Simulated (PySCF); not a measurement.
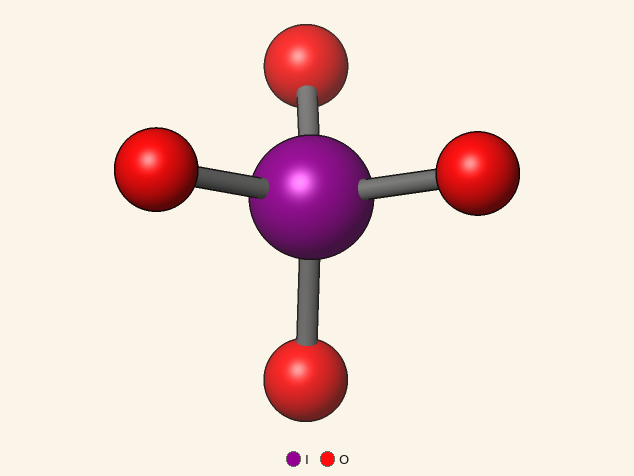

Charge −1, singlet. The geometry was computed by an optimisation with PBE0/def2-SVPD with core potentials. Properties computed with RKS-based PBE0, I def2-SVPD with ECP28, O def2-SVPD; scalar-relativistic core potentials; density fitting (PySCF 2.14.0).

> Estimate the ideal-gas entropy at 298 K (rigid rotor, harmonic).

299.3 J/(mol K).

> Estimate the mean static polarisability.

59.6 bohr³.

> Give the HOMO energy (Kohn–Sham orbital) at this level.

−4.14 eV.

> Estimate the harmonic zero-point energy.

27.7 kJ/mol.

The PySCF run behind this (5 atoms in its input) took 37 s (wall time) on 4 threads of Intel Xeon Platinum 8259CL (Skylake/Cascade Lake). The host was shared with other jobs.
